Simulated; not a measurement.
# Dielectric response of MgSe (001) films, part 3 of 4

Wanted: ε of rocksalt MgSe (001) by finite fields on slabs, and the band edges against the vacuum where run.

Plane-wave DFT, PBEsol, built-in PAW.

So far, gap on the k-mesh (eV): step 2 (relaxation, 6 atoms, units 3) 1.85; step 4 (applied field, field -0.1 V/Å) 1.84; step 6 (field 0.05 V/Å, other threshold, other force threshold) 1.85; step 7 (field -0.05 V/Å, other threshold, other force threshold) 1.85; step 9 (10 atoms, units 5) 1.79.

### Step 10. Single point, 10 atoms, units 5, field 0.1 V/Å

input.yaml

```yaml
crystal:
  lattice:
    - [3.86080303, 0.0, 0.0]
    - [0.0, 3.86080303, 0.0]
    - [0.0, 0.0, 28.92]
  atoms:
    - { symbol: Mg, position: [0.5, 0.5, 0.3168161224] }
    - { symbol: Se, position: [0.0, 0.0, 0.3084540551] }
    - { symbol: Mg, position: [0.0, 0.0, 0.4033826172] }
    - { symbol: Se, position: [0.5, 0.5, 0.4069949875] }
    - { symbol: Mg, position: [0.5, 0.5, 0.4999999895] }
    - { symbol: Se, position: [0.0, 0.0, 0.5000000244] }
    - { symbol: Mg, position: [0.0, 0.0, 0.5966173461] }
    - { symbol: Se, position: [0.5, 0.5, 0.593005038] }
    - { symbol: Mg, position: [0.5, 0.5, 0.6831838665] }
    - { symbol: Se, position: [0.0, 0.0, 0.6915459532] }
kpoints:
  mp_grid: { grid: [8, 8, 1] }
hamiltonian:
  xc: pbesol
scf:
  occupations: { method: fixed }
  convergence: { dr2_threshold: 1.0e-10 }
efield:
  axis: 3
  dipole_correction: true
  ramp_position: 0.9647
  ramp_width: 0.0706
  amplitude: 0.1
output:
  write_potential: true
  write_density: true
  volumetric_format: npy
```

The run is started by

```console
> dft run input.yaml --threads 4 --pin off --max-ram 12288MiB --backend cpu --events-out ev --progress --plain --runs-dir out
```

Numbers of over 12 decimals in the logs are rounded to 6 here.

Log:

```text
[...]
Crystal: 10 atoms, lattice volume = 431.076 Å³
Basis set: ecut = 420 eV, 8497 PW (Γ)
Bands: 78, of which v1, the nominal top of the filled ones, is band 65 counted from 1 (64 counted from 0)
Symmetry: 8 space group operations
k-points: 15 of 64
[...]
k-point 0: bands = [... 61 lower, 0.3865, 0.3865, 0.7636, 0.7636, 2.8585, 3.1820, 3.3831, 4.2098, ... 9 higher]
  k-point 1: bands = [... 61 lower, 0.3782, 0.4209, 0.6378, 0.7665, 3.3839, 3.7244, 3.8545, 4.4951, ... 9 higher]
  k-point 2: bands = [... 61 lower, 0.3297, 0.3870, 0.4947, 0.7434, 4.0666, 4.3153, 4.5804, 4.9139, ... 9 higher]
  k-point 14: bands = [... 61 lower, -1.1241, -1.1241, -0.4347, -0.2047, 2.5400, 2.9637, 3.2961, 4.3363, ... 9 higher]
[key lines of the parts left out:]
SCF converged after 13 iterations
Free energy (F): -36693.159220 eV
Fermi energy:    0.766528 eV
Dipole field:    D = 0.042090 V/Å  (p = 0.100270 e·Å, saw-weighted, corrected)
```

The job ended after 37 s (4 threads of Arm Neoverse N1, shared host; peak memory 1.2 GiB).

The dipole is 0.100 e·Å, and the gap on the mesh 1.773 eV.

### Step 11. Single point, 10 atoms, units 5, field -0.1 V/Å

input.yaml, as its differences from that of step 10:

```diff
@@ -28,3 +28,3 @@
   ramp_width: 0.0706
-  amplitude: 0.1
+  amplitude: -0.1
 output:
```

Log:

```text
[...]
Crystal: 10 atoms, lattice volume = 431.076 Å³
Basis set: ecut = 420 eV, 8497 PW (Γ)
Bands: 78, of which v1, the nominal top of the filled ones, is band 65 counted from 1 (64 counted from 0)
Symmetry: 8 space group operations
k-points: 15 of 64
[...]
k-point 0: bands = [... 61 lower, 0.3865, 0.3865, 0.7636, 0.7636, 2.8585, 3.1820, 3.3831, 4.2098, ... 9 higher]
  k-point 1: bands = [... 61 lower, 0.3782, 0.4209, 0.6378, 0.7665, 3.3839, 3.7244, 3.8545, 4.4951, ... 9 higher]
  k-point 2: bands = [... 61 lower, 0.3297, 0.3870, 0.4947, 0.7434, 4.0666, 4.3153, 4.5804, 4.9139, ... 9 higher]
  k-point 14: bands = [... 61 lower, -1.1241, -1.1241, -0.4346, -0.2047, 2.5400, 2.9637, 3.2961, 4.3363, ... 9 higher]
[key lines of the parts left out:]
SCF converged after 13 iterations
Free energy (F): -36693.159220 eV
Fermi energy:    0.766525 eV
Dipole field:    D = -0.042091 V/Å  (p = -0.100273 e·Å, saw-weighted, corrected)
```

Wall time 36 s (4 threads); peak memory 1.2 GiB.

The dipole is -0.100 e·Å, and the gap on the mesh 1.773 eV.

### Step 12. Response with the atoms held, 10 atoms, units 5

This step: plane-wave DFT, PBEsol, built-in PAW; response to a field along the normal, atoms held.

Local field over the applied field, running mean. From the potentials at -0.1 and 0.1 V/Å; running mean over 2.73 Å, taken twice. Table of local field over applied field by z:

| z (Å) | local field over applied field |
| --- | --- |
| 6 | 0.880 |
| 8 | 0.411 |
| 10 | 0.142 |
| 12 | 0.148 |
| 14 | 0.147 |
| 16 | 0.149 |
| 18 | 0.140 |
| 20 | 0.228 |
| 22 | 0.695 |
| 24 | 0.978 |

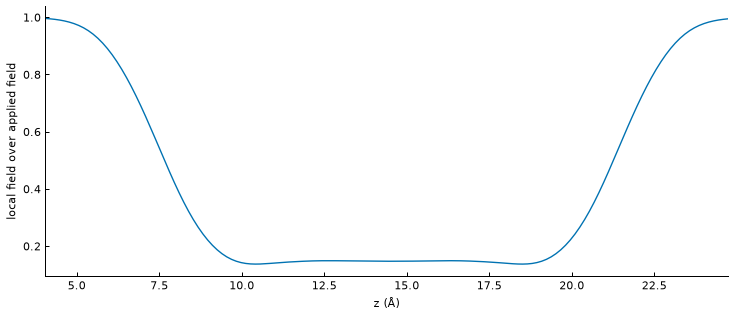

Local field over applied field against z.

The induced dipole is that of a conductor 12.17 Å thick.

### Step 13. Relaxing in the field, 10 atoms, units 5, field 0.05 V/Å

This step: plane-wave DFT, PBEsol, built-in PAW.

The same pair of relaxations in the field for this thickness.

input.yaml, as its differences from that of step 11:

```diff
@@ -26,5 +26,8 @@
   dipole_correction: true
-  ramp_position: 0.9647
-  ramp_width: 0.0706
-  amplitude: -0.1
+  ramp_position: 0.97
+  ramp_width: 0.06
+  amplitude: 0.05
+relax:
+  f_tol: 0.0006
+  max_steps: 70
 output:
```

Log:

```text
[...]
Crystal: 10 atoms, lattice volume = 431.076 Å³
Basis set: ecut = 420 eV, 8497 PW (Γ), exchange–correlation on 54×54×400 points (8 copies of the dense FFT grid, shifted against one another)
Bands: 78, of which v1, the nominal top of the filled ones, is band 65 counted from 1 (64 counted from 0)
Symmetry: 8 space group operations
k-points: 15 of 64
[...]
- { symbol: Se, position: [0, 0.0, 0.308317] }
    - { symbol: Mg, position: [0, 0.0, 0.403395] }
    - { symbol: Se, position: [0.5, 0.5, 0.406947] }
    - { symbol: Mg, position: [0.5, 0.5, 0.500060] }
    - { symbol: Se, position: [0, 0.0, 0.499937] }
    - { symbol: Mg, position: [0, 0.0, 0.596701] }
    - { symbol: Se, position: [0.5, 0.5, 0.593009] }
    - { symbol: Mg, position: [0.5, 0.5, 0.683286] }
    - { symbol: Se, position: [0, 0.0, 0.691515] }
[key lines of the parts left out:]
SCF converged after 8 iterations
Free energy (F): -36693.155598 eV
Fermi energy:    0.760524 eV
Dipole field:    D = 0.023270 V/Å  (p = 0.055437 e·Å, saw-weighted, corrected)
```

Run time: 69 s. Hardware: 4 threads; peak memory 1.1 GiB.

No atom moved by 0.005 Å in the relaxation.

The relaxation took 3 steps and lowered the energy by 1.4e-4 eV; the largest force on the free atoms ends at 4.2e-4 eV/Å.

The dipole is 0.0554 e·Å, and the gap on the mesh 1.791 eV.

### Step 14. Relaxing in the field, 10 atoms, units 5, field -0.05 V/Å

The opposite sign, again from the field-free geometry; the difference of the two cancels what relaxes without a field.

input.yaml, as its differences from that of step 13:

```diff
@@ -28,3 +28,3 @@
   ramp_width: 0.06
-  amplitude: 0.05
+  amplitude: -0.05
 relax:
```

Log:

```text
[...]
Crystal: 10 atoms, lattice volume = 431.076 Å³
Basis set: ecut = 420 eV, 8497 PW (Γ), exchange–correlation on 54×54×400 points (8 copies of the dense FFT grid, shifted against one another)
Bands: 78, of which v1, the nominal top of the filled ones, is band 65 counted from 1 (64 counted from 0)
Symmetry: 8 space group operations
k-points: 15 of 64
[...]
- { symbol: Se, position: [0, 0.0, 0.308485] }
    - { symbol: Mg, position: [0, 0.0, 0.403299] }
    - { symbol: Se, position: [0.5, 0.5, 0.406991] }
    - { symbol: Mg, position: [0.5, 0.5, 0.499940] }
    - { symbol: Se, position: [0, 0.0, 0.500063] }
    - { symbol: Mg, position: [0, 0.0, 0.596605] }
    - { symbol: Se, position: [0.5, 0.5, 0.593053] }
    - { symbol: Mg, position: [0.5, 0.5, 0.683167] }
    - { symbol: Se, position: [0, 0.0, 0.691683] }
[key lines of the parts left out:]
SCF converged after 8 iterations
Free energy (F): -36693.155598 eV
Fermi energy:    0.760524 eV
Dipole field:    D = -0.023270 V/Å  (p = -0.055437 e·Å, saw-weighted, corrected)
```

Run time: 69 s. Hardware: 4 threads; peak memory 1.1 GiB; 4.3 min of CPU time.

Hardly anything moved in the relaxation; the energy changed by under 0.2 meV an atom.

The relaxation took 3 steps and lowered the energy by 1.4e-4 eV; the largest force on the free atoms ends at 4.2e-4 eV/Å.

The dipole is -0.0554 e·Å, and the gap on the mesh 1.791 eV.

### Step 15. Response with the atoms relaxed, 10 atoms, units 5

This step: plane-wave DFT, PBEsol, built-in PAW; response to a field along the normal, atoms relaxed.

Local field over the applied field, running mean. From the potentials at -0.05 and 0.05 V/Å; running mean over 2.73 Å, taken twice. The local field over applied field by z:

| z (Å) | local field over applied field |
| --- | --- |
| 5 | 0.969 |
| 6 | 0.858 |
| 7 | 0.643 |
| 8 | 0.372 |
| 9 | 0.152 |
| 10 | 0.0411 |
| 11 | 0.0155 |
| 12 | 0.0437 |
| 13 | 0.0626 |
| 14 | 0.0749 |
| 15 | 0.0748 |
| 16 | 0.0628 |
| 17 | 0.0401 |
| 18 | 0.0190 |
| 19 | 0.0450 |
| 20 | 0.170 |
| 21 | 0.389 |
| 22 | 0.665 |
| 23 | 0.867 |
| 24 | 0.974 |

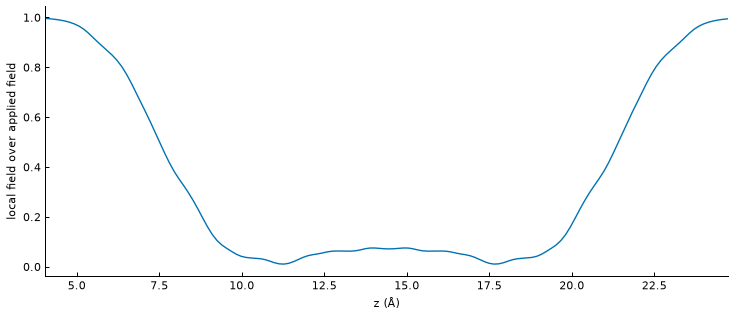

Local field over applied field, plotted against z.

The induced dipole is that of a conductor 13.46 Å thick.

### Step 16. Relaxing the slab, 16 atoms, units 8

This step: plane-wave DFT, PBEsol, built-in PAW.

System of this step: MgSe (001), 8 units. The cell holds 16 atoms: 8 Mg and 8 Se. Cell: a = 3.861 Å, b = 3.861 Å, c = 37.110 Å, α = 90.0°, β = 90.0°, γ = 90.0°. It derives from MgSe (rocksalt MgSe). Vacuum lies along c.

The next thickness, treated alike, so that differences show the interior and the faces cancel.

input.yaml

```yaml
crystal:
  lattice:
    - [3.86080303, 0.0, 0.0]
    - [0.0, 3.86080303, 0.0]
    - [0.0, 0.0, 37.11]
  atoms:
    - { symbol: Mg, position: [0.5, 0.5, 0.2425222312] }
    - { symbol: Se, position: [0.0, 0.0, 0.2425222312] }
    - { symbol: Mg, position: [0.0, 0.0, 0.316087308] }
    - { symbol: Se, position: [0.5, 0.5, 0.316087308] }
    - { symbol: Mg, position: [0.5, 0.5, 0.3896523848] }
    - { symbol: Se, position: [0.0, 0.0, 0.3896523848] }
    - { symbol: Mg, position: [0.0, 0.0, 0.4632174616] }
    - { symbol: Se, position: [0.5, 0.5, 0.4632174616] }
    - { symbol: Mg, position: [0.5, 0.5, 0.5367825384] }
    - { symbol: Se, position: [0.0, 0.0, 0.5367825384] }
    - { symbol: Mg, position: [0.0, 0.0, 0.6103476152] }
    - { symbol: Se, position: [0.5, 0.5, 0.6103476152] }
    - { symbol: Mg, position: [0.5, 0.5, 0.683912692] }
    - { symbol: Se, position: [0.0, 0.0, 0.683912692] }
    - { symbol: Mg, position: [0.0, 0.0, 0.7574777688] }
    - { symbol: Se, position: [0.5, 0.5, 0.7574777688] }
kpoints:
  mp_grid: { grid: [8, 8, 1] }
hamiltonian:
  xc: pbesol
scf:
  occupations: { method: fixed }
  convergence: { dr2_threshold: 1.0e-09 }
efield:
  axis: 3
  dipole_correction: true
  ramp_position: 0.97
  ramp_width: 0.06
relax:
  f_tol: 0.003
  max_steps: 100
output:
  eigenvalues: true
  dos: { projected: true, e_range: [-7, 7] }
  write_potential: true
  write_density: true
  volumetric_format: npy
checkpoint:
  write: rel8.run
  compress: false
  write_wavefunctions: false
```

Log:

```text
[...]
Crystal: 16 atoms, lattice volume = 553.154 Å³
Basis set: ecut = 420 eV, 10901 PW (Γ), exchange–correlation on 54×54×500 points (8 copies of the dense FFT grid, shifted against one another)
Bands: 125, of which v1, the nominal top of the filled ones, is band 104 counted from 1 (103 counted from 0)
Symmetry: 8 space group operations
k-points: 15 of 64
[...]
- { symbol: Mg, position: [0.500000, 0.500000, 0.537239] }
    - { symbol: Se, position: [0, 0.0, 0.536347] }
    - { symbol: Mg, position: [0, 0.0, 0.609081] }
    - { symbol: Se, position: [0.500000, 0.500000, 0.610604] }
    - { symbol: Mg, position: [0.500000, 0.500000, 0.685763] }
    - { symbol: Se, position: [0, 0.0, 0.682265] }
    - { symbol: Mg, position: [0, 0.0, 0.752593] }
    - { symbol: Se, position: [0.500000, 0.500000, 0.759462] }
[key lines of the parts left out:]
SCF converged after 7 iterations
Free energy (F): -58709.514715 eV
Fermi energy:    2.318459 eV
Dipole field:    D = 0.000000 V/Å  (p = 0.000001 e·Å, saw-weighted, corrected)
Work function:   Φ+ = 5.2309 eV   Φ− = 5.2309 eV
```

The job ended after 6.1 min (4 threads; peak memory 1.9 GiB; 24 min of CPU time).

The steps of the relaxation:

| step | energy less that of the first step (eV) | largest force component (eV/Å) |
| --- | --- | --- |
| 1 | 0.0000 | 0.5797 |
| 2 | -0.1231 | 0.2707 |
| 3 | -0.1450 | 0.0360 |
| 4 | -0.1455 | 0.0150 |
| 5 | -0.1456 | 0.0008 |

Forces are held to the 8 operations that the run works with; a distortion that breaks them can't arise in this run.

The atoms that moved most (Å):

| atom | dx | dy | dz | length |
| --- | --- | --- | --- | --- |
| Mg15 | 0.000 | 0.000 | -0.181 | 0.181 |
| Mg1 | 0.000 | 0.000 | 0.181 | 0.181 |
| Se2 | 0.000 | 0.000 | -0.074 | 0.074 |
| Se16 | 0.000 | 0.000 | 0.074 | 0.074 |
| Mg3 | 0.000 | 0.000 | -0.069 | 0.069 |
| Mg13 | 0.000 | 0.000 | 0.069 | 0.069 |
| Se14 | 0.000 | 0.000 | -0.061 | 0.061 |
| Se4 | 0.000 | 0.000 | 0.061 | 0.061 |

Running mean over 2.73 Å of the planar mean; the ramp of the sawtooth is left out. The electron's electrostatic potential energy less the highest filled level by z:

| z (Å) | electron's electrostatic potential energy less the highest filled level (eV) |
| --- | --- |
| 4 | 5.23 |
| 6 | 5.16 |
| 8 | -0.368 |
| 10 | -3.05 |
| 12 | -2.73 |
| 14 | -2.65 |
| 16 | -2.84 |
| 18 | -2.69 |
| 20 | -2.71 |
| 22 | -2.72 |
| 24 | -2.46 |
| 26 | -2.91 |
| 28 | -2.73 |
| 30 | 3.75 |
| 32 | 5.22 |

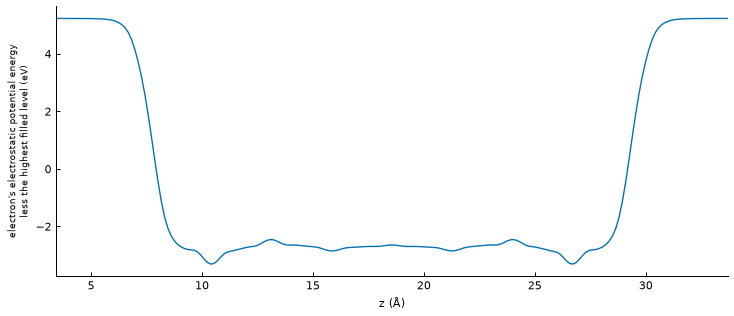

Electron's electrostatic potential energy less the highest filled level against z.

The relaxation took 5 steps and lowered the energy by 0.15 eV; the largest force on the free atoms ends at 7.6e-4 eV/Å.

The gap is 1.79 eV, with the valence edge 5.23 eV and the conduction edge 3.44 eV under the upper vacuum level.

### Step 17. Atoms held, 16 atoms, units 8, field 0.1 V/Å

input.yaml

```yaml
crystal:
  lattice:
    - [3.86080303, 0.0, 0.0]
    - [0.0, 3.86080303, 0.0]
    - [0.0, 0.0, 37.11]
  atoms:
    - { symbol: Mg, position: [0.5, 0.5, 0.2474066832] }
    - { symbol: Se, position: [0.0, 0.0, 0.2405381872] }
    - { symbol: Mg, position: [0.0, 0.0, 0.3142365604] }
    - { symbol: Se, position: [0.5, 0.5, 0.3177351341] }
    - { symbol: Mg, position: [0.5, 0.5, 0.3909193664] }
    - { symbol: Se, position: [0.0, 0.0, 0.3893958032] }
    - { symbol: Mg, position: [0.0, 0.0, 0.4627605809] }
    - { symbol: Se, position: [0.5, 0.5, 0.4636532641] }
    - { symbol: Mg, position: [0.5, 0.5, 0.537239417] }
    - { symbol: Se, position: [0.0, 0.0, 0.5363467434] }
    - { symbol: Mg, position: [0.0, 0.0, 0.609080631] }
    - { symbol: Se, position: [0.5, 0.5, 0.6106041995] }
    - { symbol: Mg, position: [0.5, 0.5, 0.6857634374] }
    - { symbol: Se, position: [0.0, 0.0, 0.6822648658] }
    - { symbol: Mg, position: [0.0, 0.0, 0.7525933142] }
    - { symbol: Se, position: [0.5, 0.5, 0.7594618123] }
kpoints:
  mp_grid: { grid: [8, 8, 1] }
hamiltonian:
  xc: pbesol
scf:
  occupations: { method: fixed }
  convergence: { dr2_threshold: 1.0e-10 }
efield:
  axis: 3
  dipole_correction: true
  ramp_position: 0.97
  ramp_width: 0.06
  amplitude: 0.1
output:
  write_potential: true
  write_density: true
  volumetric_format: npy
```

Log:

```text
[...]
Crystal: 16 atoms, lattice volume = 553.154 Å³
Basis set: ecut = 420 eV, 10901 PW (Γ)
Bands: 125, of which v1, the nominal top of the filled ones, is band 104 counted from 1 (103 counted from 0)
Symmetry: 8 space group operations
k-points: 15 of 64
[...]
k-point 0: bands = [... 100 lower, 2.1117, 2.1117, 2.3388, 2.3388, 4.2386, 4.4607, 4.7452, 4.8459, ... 17 higher]
  k-point 1: bands = [... 100 lower, 2.1188, 2.1239, 2.2279, 2.3347, 4.7280, 4.9978, 5.2152, 5.4201, ... 17 higher]
  k-point 2: bands = [... 100 lower, 1.9526, 1.9793, 2.1283, 2.2917, 5.4387, 5.6539, 5.8548, 6.0646, ... 17 higher]
  k-point 14: bands = [... 100 lower, 0.4992, 0.4992, 1.0138, 1.2790, 4.0035, 4.2070, 4.6443, 4.6520, ... 17 higher]
[key lines of the parts left out:]
SCF converged after 14 iterations
Free energy (F): -58709.522685 eV
Fermi energy:    2.338793 eV
Dipole field:    D = 0.051513 V/Å  (p = 0.157471 e·Å, saw-weighted, corrected)
```

Wall time 95 s (4 threads); peak memory 2.1 GiB; 6.1 min of CPU time.

The dipole is 0.157 e·Å, and the gap on the mesh 1.665 eV.

### Step 18. Atoms held, 16 atoms, units 8, field -0.1 V/Å

input.yaml, as its differences from that of step 17:

```diff
@@ -34,3 +34,3 @@
   ramp_width: 0.06
-  amplitude: 0.1
+  amplitude: -0.1
 output:
```

Log:

```text
[...]
Crystal: 16 atoms, lattice volume = 553.154 Å³
Basis set: ecut = 420 eV, 10901 PW (Γ)
Bands: 125, of which v1, the nominal top of the filled ones, is band 104 counted from 1 (103 counted from 0)
Symmetry: 8 space group operations
k-points: 15 of 64
[...]
k-point 0: bands = [... 100 lower, 2.1117, 2.1117, 2.3388, 2.3388, 4.2386, 4.4607, 4.7451, 4.8459, ... 17 higher]
  k-point 1: bands = [... 100 lower, 2.1188, 2.1239, 2.2279, 2.3347, 4.7280, 4.9978, 5.2152, 5.4201, ... 17 higher]
  k-point 2: bands = [... 100 lower, 1.9527, 1.9793, 2.1283, 2.2917, 5.4387, 5.6539, 5.8548, 6.0646, ... 17 higher]
  k-point 14: bands = [... 100 lower, 0.4992, 0.4992, 1.0138, 1.2790, 4.0035, 4.2069, 4.6442, 4.6521, ... 17 higher]
[key lines of the parts left out:]
SCF converged after 14 iterations
Free energy (F): -58709.522685 eV
Fermi energy:    2.338797 eV
Dipole field:    D = -0.051512 V/Å  (p = -0.157469 e·Å, saw-weighted, corrected)
```

Elapsed: 95 s, on 4 threads; peak memory 2.1 GiB; 6.2 min of CPU time.

The dipole is -0.157 e·Å, and the gap on the mesh 1.665 eV.

### Step 19. Response with the atoms held, 16 atoms, units 8

This step: plane-wave DFT, PBEsol, built-in PAW; response to a field along the normal, atoms held.

Local field over the applied field, running mean. From the potentials at -0.1 and 0.1 V/Å; running mean over 2.73 Å, taken twice. Table of local field over applied field by z:

| z (Å) | local field over applied field |
| --- | --- |
| 6 | 0.882 |
| 8 | 0.415 |
| 10 | 0.143 |
| 12 | 0.147 |
| 14 | 0.148 |
| 16 | 0.149 |
| 18 | 0.149 |
| 20 | 0.150 |
| 22 | 0.148 |
| 24 | 0.149 |
| 26 | 0.141 |
| 28 | 0.205 |
| 30 | 0.650 |
| 32 | 0.969 |

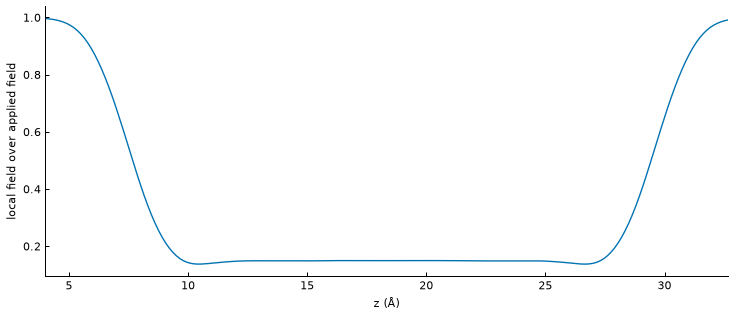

Local field over applied field against z.

The induced dipole is that of a conductor 19.12 Å thick.

### Step 20. Relaxing in the field, 16 atoms, units 8, field 0.05 V/Å

This step: plane-wave DFT, PBEsol, built-in PAW.

The same pair of relaxations in the field for this thickness.

input.yaml, as its differences from that of step 18:

```diff
@@ -34,3 +34,6 @@
   ramp_width: 0.06
-  amplitude: -0.1
+  amplitude: 0.05
+relax:
+  f_tol: 0.0006
+  max_steps: 70
 output:
```

Log:

```text
[...]
Crystal: 16 atoms, lattice volume = 553.154 Å³
Basis set: ecut = 420 eV, 10901 PW (Γ), exchange–correlation on 54×54×500 points (8 copies of the dense FFT grid, shifted against one another)
Bands: 125, of which v1, the nominal top of the filled ones, is band 104 counted from 1 (103 counted from 0)
Symmetry: 8 space group operations
k-points: 15 of 64
[...]
- { symbol: Mg, position: [0.500000, 0.500000, 0.537279] }
    - { symbol: Se, position: [0, 0.0, 0.536311] }
    - { symbol: Mg, position: [0, 0.0, 0.609119] }
    - { symbol: Se, position: [0.500000, 0.500000, 0.610561] }
    - { symbol: Mg, position: [0.500000, 0.500000, 0.685797] }
    - { symbol: Se, position: [0, 0.0, 0.682239] }
    - { symbol: Mg, position: [0, 0.0, 0.752632] }
    - { symbol: Se, position: [0.500000, 0.500000, 0.759400] }
[key lines of the parts left out:]
SCF converged after 8 iterations
Free energy (F): -58709.516888 eV
Fermi energy:    2.318783 eV
Dipole field:    D = 0.028446 V/Å  (p = 0.086958 e·Å, saw-weighted, corrected)
```

It took 2.9 min on 4 threads; peak memory 1.8 GiB; 11 min of CPU time.

The relaxation took 3 steps and lowered the energy by 2.1e-4 eV; the largest force on the free atoms ends at 5.2e-4 eV/Å.

The dipole is 0.0870 e·Å, and the gap on the mesh 1.774 eV.

(Continued in part 4 of 4.)

[Logs are printed without paths, hosts, clocks, repeated set-up lines and the standing remarks that a program may print on its own settings, such as how far it seeks lower states.]

[Hosts, paths, dates, database ids (printed as entryN), source tags and the programs' standing remarks are cut or masked in the printed files.]

[Maps of the electrostatic potential energy from the program leave out the sawtooth potential of an applied field or a dipole correction, so their vacuum need not be flat; planar profiles and work functions include it.]
